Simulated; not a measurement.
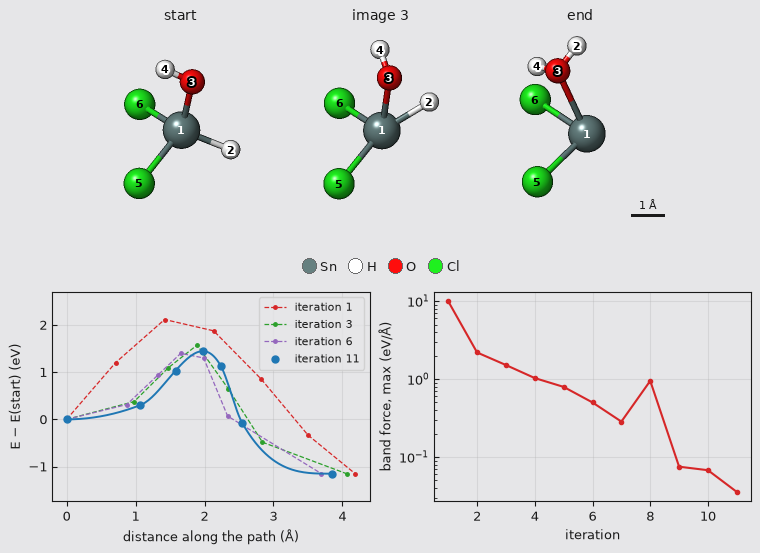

A nudged-elastic-band calculation for SnH₂OCl₂. Images are numbered from 0 (start) to 6 (end). The plot follows the band through its iterations. A ball-and-stick model, seen from a free direction.

These are results of an electronic-structure code, RKS PBE/def2-SVP, not measurements.

The input:
```yaml
crystal:
  periodic: [false, false, false]
  atoms:
    - { symbol: Sn, position_ang: [0.192869, -0.082154, 0.485776] }
    - { symbol: H, position_ang: [-0.203252, 0.138394, 2.139334] }
    - { symbol: O, position_ang: [2.162727, -0.345614, 0.368762] }
    - { symbol: H, position_ang: [2.436654, -0.483542, -0.559957] }
    - { symbol: Cl, position_ang: [-0.422519, 1.776492, -0.837578] }
    - { symbol: Cl, position_ang: [-0.896679, -1.955678, -0.456136] }
basis:
  gaussian: { orbitals: def2-SVP }
hamiltonian:
  xc: pbe
neb:
  order_check: false
  images: 5
  f_tol: 0.05
  max_iterations: 60
  spring: { min: 2.0, max: 10.0 }
  final_atoms:
    - { symbol: Sn, position_ang: [-0.84961486, 0.30767096, 0.42958852] }
    - { symbol: H, position_ang: [1.70183999, -0.46328719, 1.72683615] }
    - { symbol: O, position_ang: [1.54289802, -0.04206465, 0.85773953] }
    - { symbol: H, position_ang: [1.51890027, -0.80978214, 0.22635726] }
    - { symbol: Cl, position_ang: [-0.36733125, 1.87035062, -1.35249997] }
    - { symbol: Cl, position_ang: [-0.27689218, -1.8149896, -0.7478205] }
  initial_path:
    images:
      - { positions_ang: [[0.192869, -0.082154, 0.485776], [-0.203252, 0.138394, 2.139334], [2.162727, -0.345614, 0.368762], [2.436654, -0.483542, -0.559957], [-0.422519, 1.776492, -0.837578], [-0.896679, -1.955678, -0.456136]] }
      - { positions_ang: [[0.12851208, -0.05391643, 0.3247683], [0.23265699, 0.09655262, 1.9586758], [2.13237963, -0.23320222, 0.45033198], [2.41724742, -0.6439378, -0.20459166], [-0.65652688, 1.84071117, -0.82997702], [-0.98446924, -1.95830934, -0.5590064]] }
      - { positions_ang: [[0.06415516, -0.02567886, 0.1637606], [0.66856598, 0.05471124, 1.7780176], [2.10203227, -0.12079045, 0.53190197], [2.39784085, -0.8043336, 0.15077368], [-0.89053476, 1.90493034, -0.82237605], [-1.07225949, -1.96094068, -0.66187681]] }
      - { positions_ang: [[-0.00020176, 0.00255871, 0.00275291], [1.10447497, 0.01286987, 1.5973594], [2.0716849, -0.00837867, 0.61347195], [2.37843427, -0.96472941, 0.50613903], [-1.12454265, 1.96914952, -0.81477507], [-1.16004973, -1.96357202, -0.76474721]] }
      - { positions_ang: [[-0.28333946, 0.10426279, 0.14503145], [1.30359664, -0.14584915, 1.64051832], [1.89542261, -0.01960733, 0.69489448], [2.09192294, -0.91308032, 0.41287844], [-0.87213885, 1.93621655, -0.9940167], [-0.86566388, -1.91404455, -0.75910497]] }
      - { positions_ang: [[-0.56647716, 0.20596688, 0.28730998], [1.50271832, -0.30456817, 1.68367723], [1.71916031, -0.03083599, 0.776317], [1.8054116, -0.86143123, 0.31961785], [-0.61973505, 1.90328359, -1.17325834], [-0.57127803, -1.86451707, -0.75346273]] }
      - { positions_ang: [[-0.84961486, 0.30767096, 0.42958852], [1.70183999, -0.46328719, 1.72683615], [1.54289802, -0.04206465, 0.85773953], [1.51890027, -0.80978214, 0.22635726], [-0.36733125, 1.87035062, -1.35249997], [-0.27689218, -1.8149896, -0.7478205]] }
```

Run as
```bash
dft run input.yaml --threads 2 --pin off --max-ram 3072MiB --backend cpu --events-out ev --progress --plain --runs-dir out
```

### Did the band converge, and can the barrier be trusted?

The run is converged, with reservations. The band converged in 11 iterations. The largest component of the band force went from 9.9 to 0.036 eV/Å. The climbing image converged on the top of the path. Its curvatures weren't checked. The first iteration put the highest image at 2.12 eV. The highest point, image 3, lies 1.44 eV above the start and 2.60 eV above the end; the end is at −1.15 eV relative to the start.

The PBE/def2-SVP path search behind this (6 atoms in its input) took 88 s of wall time on 2 threads of Arm Neoverse V1, with a peak memory of 0.13 GiB. The host was shared, and the program was a development build.
